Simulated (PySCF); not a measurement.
Input file:

```
{"job": {"kind": "nmr", "xc": "PBE0", "basis": "pcSseg-1"}, "charge": 0, "multiplicity": 1}
B     -0.525773     1.363056     0.172450
C     -1.133965    -0.114446     0.175865
C      0.077294    -0.929396    -0.311054
C      1.285143    -0.018528    -0.035085
O      0.799207     1.312207     0.047677
H     -1.058546     2.395031     0.279297
H     -1.413268    -0.410783     1.189311
H     -2.009316    -0.277885    -0.449468
H     -0.005819    -1.108546    -1.383818
H      0.181430    -1.890196     0.190168
H      2.041805    -0.062784    -0.823005
H      1.763006    -0.258416     0.921635
```

Run with:

```sh
OMP_NUM_THREADS=1 python probes_run.py task.json out
```

Geometry: GFN2-xTB.

Theory: PBE0/pcSseg-1, SCF density, gas phase, non-relativistic in PySCF 2.14.0.

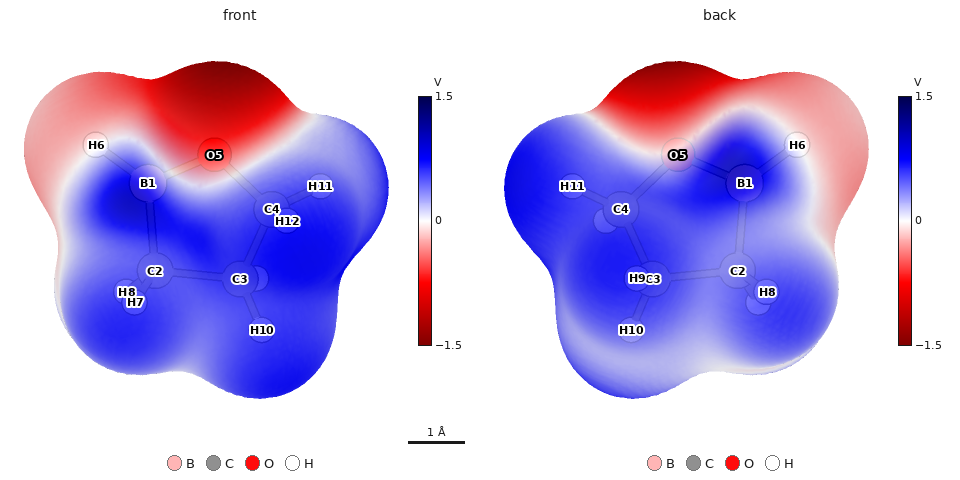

C$_{3}$H$_{7}$BO (SMILES B1CCCO1). The molecular electrostatic potential painted on the density surface at 0.002 e/bohr³, seen from the front and from behind; the colour scale runs from red (negative) to blue (positive).

### Which sites attract a positive test charge, and which a negative one?

A positive charge is drawn to the negative regions and a negative charge to the positive ones. The most negative region (about −1.5 V, or −35 kcal/mol for a unit charge) lies over O5, the most positive (about +0.9 V, or +21 kcal/mol for a unit charge) over B1. O5 is a likely acceptor of a hydrogen bond.

### What dipole moment does the calculation give?

Its dipole moment is 1.78 D.

Time and hardware: the PBE0/pcSseg-1 NMR shielding run behind this (12 atoms in its input) took 22 s (wall time) on one thread of Arm Neoverse N1, with a peak memory of 0.53 GiB. The host was shared with other jobs.
